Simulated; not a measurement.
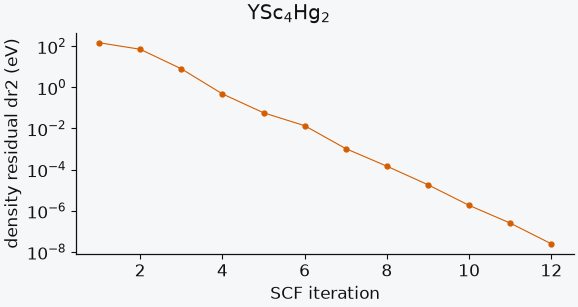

The plot shows the SCF iterations of a calculation: density residual dr2.

YSc$_{4}$Hg$_{2}$ (7 atoms in the cell), run with an electronic-structure code.

```
crystal:
  lattice:
    - [5.2082317936, 0.0, 0.0]
    - [-2.6041158968, 4.5104610421, 0.0]
    - [0.0, 0.0, 8.4047922592]
  atoms:
    - { symbol: "Y", position: [0.0, 0.0, 0.5] }
    - { symbol: Sc, position: [0.3333333333, 0.6666666667, 0.7029331256] }
    - { symbol: Sc, position: [0.6666666667, 0.3333333333, 0.7029331256] }
    - { symbol: Sc, position: [0.6666666667, 0.3333333333, 0.2970668744] }
    - { symbol: Sc, position: [0.3333333333, 0.6666666667, 0.2970668744] }
    - { symbol: Hg, position: [0.0, 0.0, 0.1636792178] }
    - { symbol: Hg, position: [0.0, 0.0, 0.8363207822] }
basis:
  ecutwfc: 420
kpoints:
  mp_grid: { grid: [12, 12, 6] }
hamiltonian:
  xc: pbe
  hubbard: { sites: [{ species: "Y", l: d, u_eff: 20.0 }] }
scf:
  occupations: { method: gaussian, width: 0.1 }
  max_iter: 80
output:
  forces: true
  eigenvalues: true
  stress: true
```

Run as:
```bash
dft run input.yaml --threads 1 --pin off --max-ram 2560MiB --backend cpu --events-out ev --progress --plain --runs-dir out
```

> Did the calculation converge?

It converged, after 12 iterations. The residual falls at every step.

> Read the residual at the first and at the last step drawn.

It starts near 100 and ends near 2 × 10⁻⁸ eV.

> Is anything amiss with this input?

The input holds a fault (an enormous or negative U). The SCF closed all the same, which doesn't make the results meaningful for the real system.

Cost: the run behind this (7 atoms in its input) took 22 s on one thread of AMD EPYC 9R45 (Zen 5), with a peak memory of 1.5 GiB. The host was shared, and the program was a development build.
